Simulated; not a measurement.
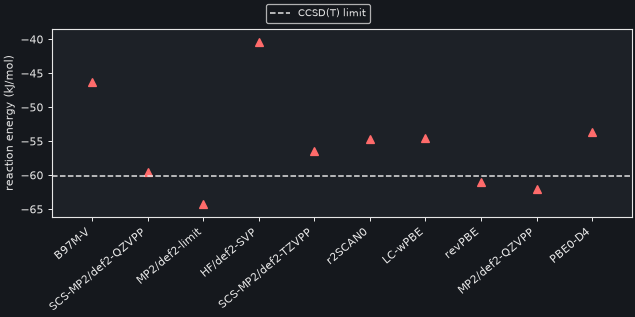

Electronic reaction energy of C₃H₉NO (CN(C)CO) + SnH₃SF ([F][SnH2][SH]) → CH₅FSSn ([CH3][SnH]([F])[SH]) + C₂H₇NO (CNCO) (SMILES in brackets) at several levels (functionals in def2-TZVPP unless a basis is named), isolated molecules at PBE0-D4 triple-zeta geometries, minima by their frequencies, no zero-point or thermal terms. The line is frozen-core CCSD(T) at the basis limit (MP2 extrapolated from triple and quadruple zeta, plus CCSD(T) less MP2 in a smaller set). No dispersion term is added to r2SCAN0, LC-wPBE and revPBE. The distance of SCS-MP2/def2-QZVPP, HF/def2-SVP, SCS-MP2/def2-TZVPP and MP2/def2-QZVPP to the limit includes basis error. Core potentials past Kr. The limit lies 5.5 kJ/mol from CCSD(T)/def2-TZVPP, so the line itself is uncertain by a part of that.

> What do zero-point energy and temperature add?

Zero-point change 4.0 kJ/mol; at 298.15 K and 1 bar the CCSD(T) limit plus thermal terms gives an enthalpy of reaction of −53.5 and a free energy of −60.2 kJ/mol (harmonic PBE0-D4 modes, ideal gas).

> Give the values.

```tsv
level	kJ/mol	less CCSD(T) limit
B97M-V	−46.2	13.9
SCS-MP2/def2-QZVPP	−59.6	0.6
MP2/def2-limit	−64.3	−4.2
HF/def2-SVP	−40.4	19.7
SCS-MP2/def2-TZVPP	−56.4	3.7
r2SCAN0	−54.6	5.5
LC-wPBE	−54.5	5.6
revPBE	−61.1	−0.9
MP2/def2-QZVPP	−62.1	−2.0
PBE0-D4	−53.7	6.5
CCSD(T) limit	−60.1	0.0
```

Note: outer-core shells are correlated without core-valence functions, which makes the correlated values less sure; spin-orbit coupling is left out, and with Sn it can shift these values; one conformer of each flexible molecule.
